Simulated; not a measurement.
**Run report: AlS, geometry relaxation**

System: AlS, multiplicity 2.
Method: UHF/STO-3G.

Figures and captions count atoms from 1; the log counts them from 0 in places.

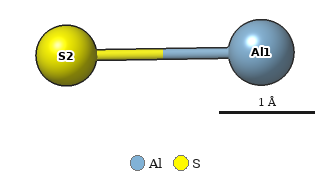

**Figure 1.** The input geometry (ball-and-stick view, seen at an oblique angle; atoms are numbered from 1 in the order of the input). Sticks mark near contacts.

Input file:
```yaml
crystal:
  periodic: [false, false, false]
  atoms:
    - { symbol: Al, position_ang: [0.0, 0.0, 0.01343721] }
    - { symbol: S, position_ang: [0.0, 0.0, 2.06782279] }
magnetization:
  spin_polarized: true
  initial_magnetization: 1
basis:
  gaussian: { orbitals: STO-3G }
hamiltonian:
  xc: hf
relax:
  f_tol: 0.002
  max_steps: 150
```

Machine: 1 thread of Arm Neoverse N1, 54 GiB of memory available, shared host.

Launch command:
```bash
dft run input.yaml --threads 1 --pin off --max-ram 2560MiB --backend cpu --events-out ev --progress --plain --runs-dir out
```

The program's output:
```
The last accepted step is kept in [file] (removed where the run ends without a failure and the disk answers)
Engine: dft, aarch64-unknown-linux-gnu
Functional definition: HF
  exchange = exact_x
  correlation = 0
212 factors; integrals over basis functions are off by at most 7.9e-6 eV
mean field evaluation 1: about -17196.9696 eV, gradient 1.8e1 eV
mean field evaluation 2: about -17196.9763 eV, gradient 1.8e1 eV
mean field evaluation 4: about -17200.8293 eV, gradient 1.8e0 eV
mean field evaluation 8: about -17200.9075 eV, gradient 7.7e-3 eV
mean field evaluation 16: about -17200.8063 eV, gradient 4.5e0 eV
mean field evaluation 32: about -17200.9073 eV, gradient 2.2e-2 eV
mean field evaluation 64: about -17201.0540 eV, gradient 1.4e0 eV
mean field evaluation 96: about -17196.9696 eV, gradient 1.8e1 eV
mean field -17201.25391966 eV, -632.1344221188 hartree, gradient 3.8e-6 eV, S^2 0.752525; 3 other end points of the search recorded, 0 dependent functions left out
the calculation of the forces begins
reference -17201.25391966 eV, -632.1344221188 hartree; 15, 14 occupied and 3, 4 virtual orbitals, 212 factors
relax step   1: F+E_penalty+E_count = -17201.25391966 eV  Δ(F+E_penalty+E_count) = +0.000e0 eV  max|allowed force component| = 2.689e0 eV/Å  Δτ_max = 0.0000 Å  (231 SCF iters, accepted)
these checks for a lower state are left out or cut short: starts, cluster_reference, orbital_swaps, neighbouring_geometries, increment
212 factors; integrals over basis functions are off by at most 6.3e-6 eV
mean field -17201.38580638 eV, -632.1392688664 hartree, gradient 2.1e-5 eV, S^2 0.753474; 0 other end points of the search recorded, 0 dependent functions left out
the calculation of the forces begins
reference -17201.38580638 eV, -632.1392688664 hartree; 15, 14 occupied and 3, 4 virtual orbitals, 212 factors
relax step   2: F+E_penalty+E_count = -17201.38580638 eV  Δ(F+E_penalty+E_count) = -1.319e-1 eV  max|allowed force component| = 5.984e-1 eV/Å  Δτ_max = 0.0725 Å  (34 SCF iters, accepted)
these checks for a lower state are left out or cut short: starts, cluster_reference, orbital_swaps, neighbouring_geometries, increment
212 factors; integrals over basis functions are off by at most 6.3e-6 eV
mean field evaluation 128: about -17201.3954 eV, gradient 2.0e-5 eV
mean field -17201.39541036 eV, -632.1396218060 hartree, gradient 2.0e-5 eV, S^2 0.753244; 0 other end points of the search recorded, 0 dependent functions left out
the calculation of the forces begins
reference -17201.39541036 eV, -632.1396218060 hartree; 15, 14 occupied and 3, 4 virtual orbitals, 212 factors
relax step   3: F+E_penalty+E_count = -17201.39541036 eV  Δ(F+E_penalty+E_count) = -9.604e-3 eV  max|allowed force component| = 1.028e-1 eV/Å  Δτ_max = 0.0135 Å  (27 SCF iters, accepted)
these checks for a lower state are left out or cut short: starts, cluster_reference, orbital_swaps, neighbouring_geometries, increment
212 factors; integrals over basis functions are off by at most 6.3e-6 eV
mean field -17201.39568403 eV, -632.1396318632 hartree, gradient 1.9e-5 eV, S^2 0.753203; 0 other end points of the search recorded, 0 dependent functions left out
the calculation of the forces begins
reference -17201.39568403 eV, -632.1396318632 hartree; 15, 14 occupied and 3, 4 virtual orbitals, 212 factors
relax step   4: F+E_penalty+E_count = -17201.39568403 eV  Δ(F+E_penalty+E_count) = -2.737e-4 eV  max|allowed force component| = 2.913e-3 eV/Å  Δτ_max = 0.0026 Å  (29 SCF iters, accepted)
these checks for a lower state are left out or cut short: starts, cluster_reference, orbital_swaps, neighbouring_geometries, increment
212 factors; integrals over basis functions are off by at most 6.3e-6 eV
mean field -17201.39568412 eV, -632.1396318667 hartree, gradient 1.9e-5 eV, S^2 0.753201; 0 other end points of the search recorded, 0 dependent functions left out
the calculation of the forces begins
reference -17201.39568412 eV, -632.1396318667 hartree; 15, 14 occupied and 3, 4 virtual orbitals, 212 factors
relax step   5: F+E_penalty+E_count = -17201.39568412 eV  Δ(F+E_penalty+E_count) = -9.466e-8 eV  max|allowed force component| = 2.190e-3 eV/Å  Δτ_max = 0.0001 Å  (28 SCF iters, accepted)
these checks for a lower state are left out or cut short: starts, cluster_reference, orbital_swaps, neighbouring_geometries, increment
212 factors; integrals over basis functions are off by at most 6.3e-6 eV
mean field -17201.39568424 eV, -632.1396318712 hartree, gradient 1.9e-5 eV, S^2 0.753202; 0 other end points of the search recorded, 0 dependent functions left out
the calculation of the forces begins
reference -17201.39568424 eV, -632.1396318712 hartree; 15, 14 occupied and 3, 4 virtual orbitals, 212 factors
relax step   6: F+E_penalty+E_count = -17201.39568424 eV  Δ(F+E_penalty+E_count) = -1.228e-7 eV  max|allowed force component| = 1.042e-7 eV/Å  Δτ_max = 0.0001 Å  (27 SCF iters, accepted)
212 factors; integrals over basis functions are off by at most 6.3e-6 eV
mean field evaluation 160: about -17200.6140 eV, gradient 3.5e-3 eV
mean field evaluation 192: about -17199.7451 eV, gradient 5.7e0 eV
mean field evaluation 224: about -17200.6043 eV, gradient 4.7e-1 eV
mean field evaluation 256: about -17200.6140 eV, gradient 2.3e-2 eV
```

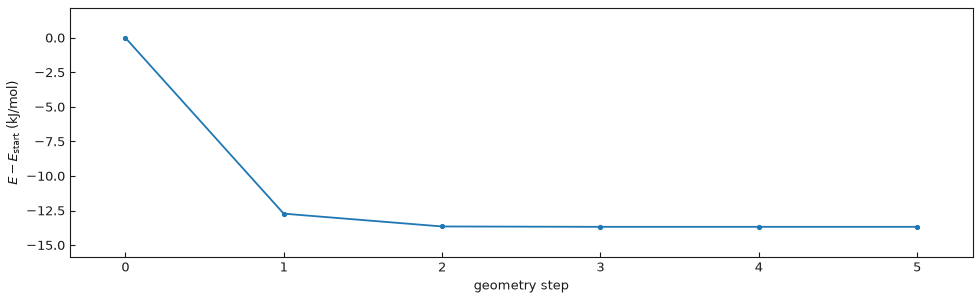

**Figure 2.** Progress of the relaxation, step by step (the first geometry is step 0 here and step 1 in the log).

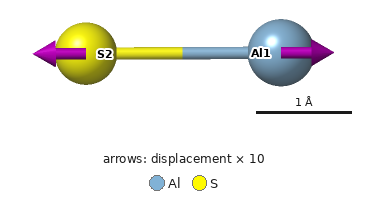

**Figure 3.** The starting structure with the displacements as pink arrows, magnified 10 times (ball-and-stick view, seen at a tilt). The two geometries are laid on each other by the best rigid fit. After 5 geometry steps the energy has fallen by 13.7 kJ/mol. The largest force component goes from 2.7 to under 0.0001 eV/Å. The largest moves after the best rigid fit, 0.056 Å, are those of Al1 and S2. By element the largest moves are S 0.056 Å, Al 0.056 Å. Among the contacts that change: Al1–S2 2.054 → 2.167 Å. (Atoms are counted from 1 in the order of the input.)

```
mean field -17201.39568424 eV, -632.1396318712 hartree, gradient 1.9e-5 eV, S^2 0.753202; 5 other end points of the search recorded, 0 dependent functions left out
the calculation of the forces begins
reference -17201.39568424 eV, -632.1396318712 hartree; 15, 14 occupied and 3, 4 virtual orbitals, 212 factors
Total energy: -17201.39568424 eV, -632.1396318712 hartree
Atom 0 at     0.000000    -0.000000    -0.042906 Å, force    -0.000000     0.000000     0.000000 eV/Å
Atom 1 at    -0.000000     0.000000     2.124166 Å, force    -0.000000    -0.000000    -0.000000 eV/Å
Dipole moment:    -0.000000    -0.000000    -0.511897 e Å
```

Trajectory as extended XYZ (Å, eV, eV/Å), 6 frames, from step=1 to step=6:
```
2
Properties=species:S:1:pos:R:3:forces:R:3 step=1 energy=-17201.25392
Al    0.0000    0.0000    0.0134    0.0000   0.0000  -2.6892
S     0.0000    0.0000    2.0678    0.0000   0.0000   2.6892
2
Properties=species:S:1:pos:R:3:forces:R:3 step=2 energy=-17201.38581
Al    0.0000    0.0000   -0.0591    0.0000   0.0000   0.5984
S     0.0000    0.0000    2.1404    0.0000   0.0000  -0.5984
2
Properties=species:S:1:pos:R:3:forces:R:3 step=3 energy=-17201.39541
Al    0.0000    0.0000   -0.0456    0.0000   0.0000   0.1028
S     0.0000    0.0000    2.1268    0.0000   0.0000  -0.1028
2
Properties=species:S:1:pos:R:3:forces:R:3 step=4 energy=-17201.39568
Al    0.0000    0.0000   -0.0430    0.0000   0.0000   0.0029
S     0.0000    0.0000    2.1242    0.0000   0.0000  -0.0029
2
Properties=species:S:1:pos:R:3:forces:R:3 step=5 energy=-17201.39568
Al    0.0000    0.0000   -0.0428    0.0000   0.0000  -0.0022
S     0.0000    0.0000    2.1241    0.0000   0.0000   0.0022
2
Properties=species:S:1:pos:R:3:forces:R:3 step=6 energy=-17201.39568
Al    0.0000    0.0000   -0.0429    0.0000   0.0000   0.0000
S     0.0000    0.0000    2.1242    0.0000   0.0000   0.0000
```

Results in brief:

| quantity | value |
| --- | --- |
| outcome | converged |
| total energy | −17201.3957 eV |
| ⟨S²⟩ | 0.753 |
| SCF solution under orbital rotations | stable |
| largest force (length of the vector) at the end | under 0.001 eV/Å |
| wall time | 2.3 s |
| peak memory | 0.073 GiB |
